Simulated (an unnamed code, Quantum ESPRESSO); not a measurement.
**BN (F-43m): third-order response**

Which lines does BN (F-43m) show in Raman and infrared spectra?

Main program and level: Quantum ESPRESSO 8.0 development, patched; DFT LDA, scalar-relativistic, plane waves, PseudoDojo norm-conserving pseudopotentials.

### 1. The structure

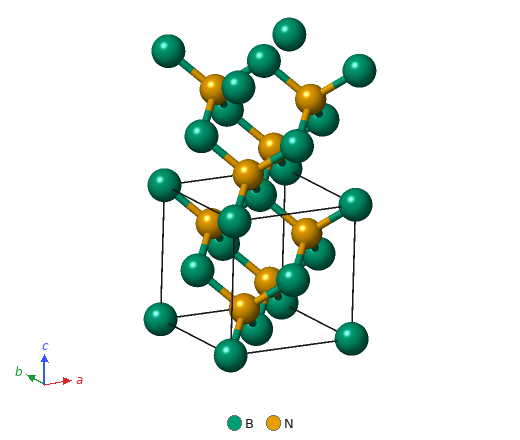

Start, viewed from a free direction; boron teal, nitrogen orange. 1×1×2 cells are drawn. This picture shows the conventional cell, with its axes. Bonds to atoms that aren't drawn are left out. Some periodic images of atoms are drawn too.

### 2. A first look

A cheap run with smearing and empty bands tells whether the crystal has a gap, which decides between fixed occupations and smearing later on.

Contents of probe.in:

```
&control
   calculation = 'scf'
   prefix = 'x'
   outdir = './tmp'
   pseudo_dir = './pseudo'
   tprnfor = .true.
   tstress = .true.
   verbosity = 'high'
/
&system
   ibrav = 2
   celldm(1) = 6.85215071
   nat = 2
   ntyp = 2
   ecutwfc = 84.0
   occupations = 'smearing'
   smearing = 'gaussian'
   degauss = 0.01
/
&electrons
   conv_thr = 1.0d-07
   mixing_beta = 0.7
   electron_maxstep = 100
/
ATOMIC_SPECIES
 B      10.8100  B.upf
 N      14.0070  N.upf
ATOMIC_POSITIONS crystal
 B      0.000000000   0.000000000   0.000000000
 N      0.750000000   0.750000000   0.750000000
K_POINTS automatic
 8 8 8 0 0 0
```

Command:

```
OMP_NUM_THREADS=1 mpirun -n 2 pw.x -nk 2 -in probe.in > probe.out
```

The program printed:

```text
[banners, grids, parts of the stress and lines that vanish by symmetry left out]
Program PWSCF v.8.0dev
     bravais-lattice index     =            2
     lattice parameter (alat)  =       6.8522  a.u.
[...]
kinetic-energy cutoff     =      84.0000  Ry
     charge density cutoff     =     336.0000  Ry
     scf convergence threshold =      1.0E-07
[...]
Exchange-correlation= SLA-PW-NOGX-NOGC
                           (   1   4   0   0   0   0   0)
[...]
24 Sym. Ops. (no inversion) found
[...]
(     0          1          0      )
                  (     0          0          1      )
[...]
(  0.0000000  1.0000000  0.0000000 )
                  (  0.0000000  0.0000000  1.0000000 )
[...]
(     1          0         -1      )
                  (     0          0         -1      )
[...]
(  0.0000000  1.0000000  0.0000000 )
[...]
(    -1          0          1      )
                  (    -1          0          0      )
[...]
(  0.0000000  0.0000000  1.0000000 )
                  (  0.0000000 -1.0000000  0.0000000 )
[...]
number of k points=    29  Gaussian smearing, width (Ry)=  0.0100
[...]
End of self-consistent calculation
[...]
the Fermi energy is    14.5874 ev
!    total energy              =     -26.85054111 Ry
[...]
convergence has been achieved in   6 iterations
[...]
atom    1 type  1   force =     0.00000000    0.00000000    0.00000000
     atom    2 type  2   force =     0.00000000    0.00000000   -0.00000000
[...]
Total force =     0.000000     Total SCF correction =     0.000000
[...]
total   stress  (Ry/bohr**3)                   (kbar)     P=     -139.20
[...]
XML data file, charge density, pseudopotentials, collected wavefunctions

   JOB DONE.
```

It took 2 s on 2 MPI ranks of Intel Xeon Platinum 8375C at 2.90GHz (Ice Lake), shared host.

Numbers from this step:

* volume per atom: 5.959 Å³
* pressure: -13.92 GPa
* gap on the k-mesh: 4.406 eV

A gap of 4.4 eV opens on this mesh, so the crystal is taken as an insulator; the start stands at -14 GPa.

### 3. Relaxing the cell and atoms

The relaxation runs at a cutoff a fifth above that of the response, since stress converges more slowly with the basis than frequencies do. Forces and stress are brought to rest with tight thresholds.

Contents of relax.in:

```
&control
   calculation = 'vc-relax'
   prefix = 'x'
   outdir = './tmp'
   pseudo_dir = './pseudo'
   tprnfor = .true.
   tstress = .true.
   forc_conv_thr = 2.0d-05
   etot_conv_thr = 1.0d-07
   nstep = 40
/
&system
   ibrav = 2
   celldm(1) = 6.85215071
   nat = 2
   ntyp = 2
   ecutwfc = 101
   occupations = 'fixed'
   nbnd = 6
/
&electrons
   conv_thr = 1.0d-11
   mixing_beta = 0.7
   electron_maxstep = 100
/
&ions
/
&cell
   press_conv_thr = 0.2
/
ATOMIC_SPECIES
 B      10.8100  B.upf
 N      14.0070  N.upf
ATOMIC_POSITIONS crystal
 B      0.000000000   0.000000000   0.000000000
 N      0.750000000   0.750000000   0.750000000
K_POINTS automatic
 10 10 10 0 0 0
```

Command:

```
OMP_NUM_THREADS=1 mpirun -n 2 pw.x -nk 2 -in relax.in > relax.out
```

The program printed:

```text
[banners, grids, parts of the stress and lines that vanish by symmetry left out]
[banner, memory and clock lines left out]
Program PWSCF v.8.0dev

[...]
kinetic-energy cutoff     =     101.0000  Ry
     charge density cutoff     =     404.0000  Ry
     scf convergence threshold =      1.0E-11
[...]
energy convergence thresh.=      1.0E-07
     force convergence thresh. =      2.0E-05
     press convergence thresh. =      2.0E-01
     Exchange-correlation= SLA-PW-NOGX-NOGC
                           (   1   4   0   0   0   0   0)
[...]
24 Sym. Ops. (no inversion) found
[...]
number of k points=    47
[...]
c_bands:  1 eigenvalues not converged
     c_bands:  1 eigenvalues not converged
[...]
c_bands:  1 eigenvalues not converged
[...]
End of self-consistent calculation
[...]
highest occupied, lowest unoccupied level (ev):    10.7637   15.1703
!    total energy              =     -26.85057789 Ry
[...]
convergence has been achieved in  12 iterations
[...]
atom    1 type  1   force =     0.00000000    0.00000000    0.00000000
     atom    2 type  2   force =    -0.00000000    0.00000000   -0.00000000
     Total force =     0.000000     Total SCF correction =     0.000000
[...]
total   stress  (Ry/bohr**3)                   (kbar)     P=     -138.95
[...]
number of bfgs steps    =   0
[...]
CELL_PARAMETERS (alat=  6.85215071)
[...]
ATOMIC_POSITIONS (crystal)
B               -0.0000000000        0.0000000000        0.0000000000
N                0.7500000000        0.7500000000        0.7500000000
[...]
New effective cutoffs (rho, wfc):  423.35  105.94
[...]
c_bands:  1 eigenvalues not converged
     c_bands:  1 eigenvalues not converged
[...]
End of self-consistent calculation
[...]
highest occupied, lowest unoccupied level (ev):    11.9342   16.4377
!    total energy              =     -26.85071640 Ry
[...]
convergence has been achieved in  10 iterations
[...]
atom    1 type  1   force =     0.00000000    0.00000000    0.00000000
     atom    2 type  2   force =     0.00000000    0.00000000    0.00000000
     Total force =     0.000000     Total SCF correction =     0.000000
[...]
total   stress  (Ry/bohr**3)                   (kbar)     P=      147.47
[...]
number of bfgs steps    =   1
[...]
ATOMIC_POSITIONS (crystal)
[...]
New effective cutoffs (rho, wfc):  413.69  103.52
[...]
End of self-consistent calculation
[...]
highest occupied, lowest unoccupied level (ev):    11.3595   15.8166
!    total energy              =     -26.85200203 Ry
[...]
convergence has been achieved in   6 iterations
[...]
atom    1 type  1   force =     0.00000000    0.00000000    0.00000000
     atom    2 type  2   force =     0.00000000    0.00000000    0.00000000
     Total force =     0.000000     Total SCF correction =     0.000000
[...]
total   stress  (Ry/bohr**3)                   (kbar)     P=       -0.30
[...]
number of bfgs steps    =   3
[...]
small trust_radius: resetting bfgs history
[...]
CELL_PARAMETERS (alat=  6.85215071)
[...]
ATOMIC_POSITIONS (crystal)
[...]
New effective cutoffs (rho, wfc):  413.73  103.54
[...]
End of self-consistent calculation
[...]
highest occupied, lowest unoccupied level (ev):    11.3620   15.8193
!    total energy              =     -26.85200203 Ry
[...]
convergence has been achieved in   6 iterations
[...]
atom    1 type  1   force =     0.00000000    0.00000000   -0.00000000
     atom    2 type  2   force =    -0.00000000    0.00000000   -0.00000000
     Total force =     0.000000     Total SCF correction =     0.000000
[...]
total   stress  (Ry/bohr**3)                   (kbar)     P=        0.31
[...]
number of bfgs steps    =   4
[...]
resetting bfgs history
     Message from routine bfgs:
[...]
CELL_PARAMETERS (alat=  6.85215071)
[...]
ATOMIC_POSITIONS (crystal)
[...]
New effective cutoffs (rho, wfc):  413.73  103.54
[...]
End of self-consistent calculation
[...]
highest occupied, lowest unoccupied level (ev):    11.3620   15.8193
!    total energy              =     -26.85200203 Ry
[...]
convergence has been achieved in   1 iterations
[...]
atom    1 type  1   force =     0.00000000    0.00000000    0.00000000
     atom    2 type  2   force =     0.00000000    0.00000000    0.00000000
     Total force =     0.000000     Total SCF correction =     0.000000
[...]
total   stress  (Ry/bohr**3)                   (kbar)     P=        0.31
[...]
Message from routine bfgs:
[...]
bfgs failed after   6 scf cycles and   4 bfgs steps, convergence not achieved
[...]
End of BFGS Geometry Optimization
     Final enthalpy           =     -26.8520020333 Ry
     File ./tmp/x.bfgs deleted, as requested
[...]
CELL_PARAMETERS (alat=  6.85215071)
[...]
ATOMIC_POSITIONS (crystal)
B               -0.0000000000        0.0000000000        0.0000000000
N                0.7500000000        0.7500000000        0.7500000000
[...]
XML data file, charge density, pseudopotentials, collected wavefunctions
```

It took 10 s on 2 MPI ranks.

The run stopped without converging: the BFGS search stopped short of its thresholds.

Forces and stress had fallen to the noise beside the minimum, so the last cell was taken on.

Over 6 steps the volume went from 5.959 to 5.742 Å³ an atom and the energy fell by 9.69 meV an atom.

### 4. Self-consistent run for the response

Perturbation theory inherits every error of the wavefunctions, so the threshold is set near the limit of the arithmetic. With a gap, occupations are fixed, which also allows the response to an electric field.

Contents of scf.in:

```
&control
   calculation = 'scf'
   prefix = 'x'
   outdir = './tmp'
   pseudo_dir = './pseudo'
   tprnfor = .true.
   tstress = .true.
/
&system
   ibrav = 2
   celldm(1) = 6.7677316
   nat = 2
   ntyp = 2
   ecutwfc = 84.0
   occupations = 'fixed'
   nbnd = 6
/
&electrons
   conv_thr = 1.0d-12
   mixing_beta = 0.7
   electron_maxstep = 100
/
ATOMIC_SPECIES
 B      10.8100  B.upf
 N      14.0070  N.upf
ATOMIC_POSITIONS crystal
 B      0.000000000   0.000000000   0.000000000
 N      0.750000000   0.750000000   0.750000000
K_POINTS automatic
 12 12 12 0 0 0
```

Command:

```
OMP_NUM_THREADS=1 mpirun -n 2 pw.x -nk 2 -in scf.in > scf.out
```

The program printed:

```text
[banners, grids, parts of the stress and lines that vanish by symmetry left out]
[banner, memory and clock lines left out]
Program PWSCF v.8.0dev

[...]
kinetic-energy cutoff     =      84.0000  Ry
     charge density cutoff     =     336.0000  Ry
     scf convergence threshold =      1.0E-12
[...]
Exchange-correlation= SLA-PW-NOGX-NOGC
                           (   1   4   0   0   0   0   0)
[...]
24 Sym. Ops. (no inversion) found
[...]
number of k points=    72
[...]
c_bands:  1 eigenvalues not converged
[...]
c_bands:  1 eigenvalues not converged
     c_bands:  1 eigenvalues not converged
[...]
End of self-consistent calculation
[...]
highest occupied, lowest unoccupied level (ev):    11.3621   15.8193
!    total energy              =     -26.85197993 Ry
[...]
convergence has been achieved in  17 iterations
[...]
atom    1 type  1   force =     0.00000000    0.00000000   -0.00000000
     atom    2 type  2   force =     0.00000000    0.00000000    0.00000000
     Total force =     0.000000     Total SCF correction =     0.000000
[...]
total   stress  (Ry/bohr**3)                   (kbar)     P=        0.26
[...]
XML data file, charge density, pseudopotentials, collected wavefunctions
```

Run time: 5.3 s. Hardware: 2 MPI ranks; 10 s of CPU time.

Numbers from this step:

```
volume per atom   : 5.742 Å³
pressure          : 0.02600 GPa
gap on the k-mesh : 4.457 eV
```

The cell stands at 0.026 GPa, close enough for phonons.

[end of part 1 of 3]

[Host names and launcher messages were left out of these logs when they were recorded.]

[Logs are printed without paths, hosts, clocks, repeated set-up lines and the standing remarks that a program may print on its own settings, such as how far it seeks lower states.]

[Hosts, paths, dates, database ids (printed as entryN), source tags and the programs' standing remarks are cut or masked in the printed files.]
